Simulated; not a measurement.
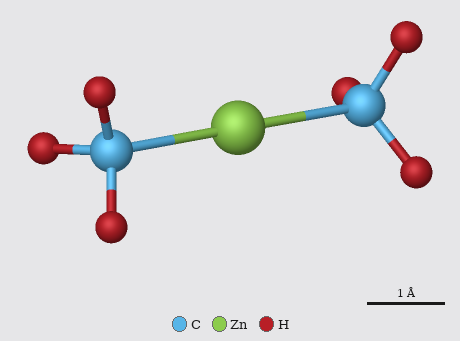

Starting structure of C₂H₆Zn. The picture is a ball-and-stick view, seen at a tilt.

The start comes from PBE-D4/def2-SVP.

All numbers below come from RKS PBE0-D4/def2-TZVP.

Input
```yaml
crystal:
  periodic: [false, false, false]
  atoms:
    - {symbol: C, position_ang: [-0.934947, 1.304629, -1.090150]}
    - {symbol: Zn, position_ang: [0.021992, 0.000705, -0.005343]}
    - {symbol: C, position_ang: [0.958264, -1.313159, 1.085359]}
    - {symbol: H, position_ang: [-1.821883, 0.848236, -1.577823]}
    - {symbol: H, position_ang: [-0.292907, 1.722502, -1.893700]}
    - {symbol: H, position_ang: [-1.296069, 2.156651, -0.476671]}
    - {symbol: H, position_ang: [0.459459, -2.303906, 1.036871]}
    - {symbol: H, position_ang: [2.007760, -1.453527, 0.751734]}
    - {symbol: H, position_ang: [0.986731, -1.008430, 2.152622]}
basis:
  gaussian: {orbitals: def2-TZVP}
hamiltonian: {xc: pbe0, dispersion: d4}
relax: {f_tol: 0.005, max_steps: 150}
```

What does the optimiser find from here?

Answer. The largest moves after the best rigid fit, 0.030 Å, are those of H5 and H8. By element the largest moves are H 0.030 Å, Zn 0.014 Å, C 0.005 Å. Near-neighbour distances that change, for instance: C1–H4 1.110 → 1.093 Å, C1–Zn2 1.948 → 1.943 Å. Over 3 geometry steps the energy falls by 0.65 kcal/mol. Largest force component: 0.51 eV/Å at the start, 0.00094 eV/Å at the end.

Final geometry:

```xyz
9

C    -0.9343    1.3006   -1.0870
Zn    0.0101   -0.0050   -0.0020
C     0.9540   -1.3108    1.0832
H    -1.8069    0.8537   -1.5710
H    -0.2877    1.7032   -1.8714
H    -1.2834    2.1397   -0.4793
H     0.4673   -2.2887    1.0356
H     1.9855   -1.4349    0.7426
H     0.9839   -1.0040    2.1322
```

Run time: the PBE0-D4/def2-TZVP relaxation behind this (9 atoms in its input) took 7.5 s of wall time on 4 threads (processor not recorded). The program was a development build.
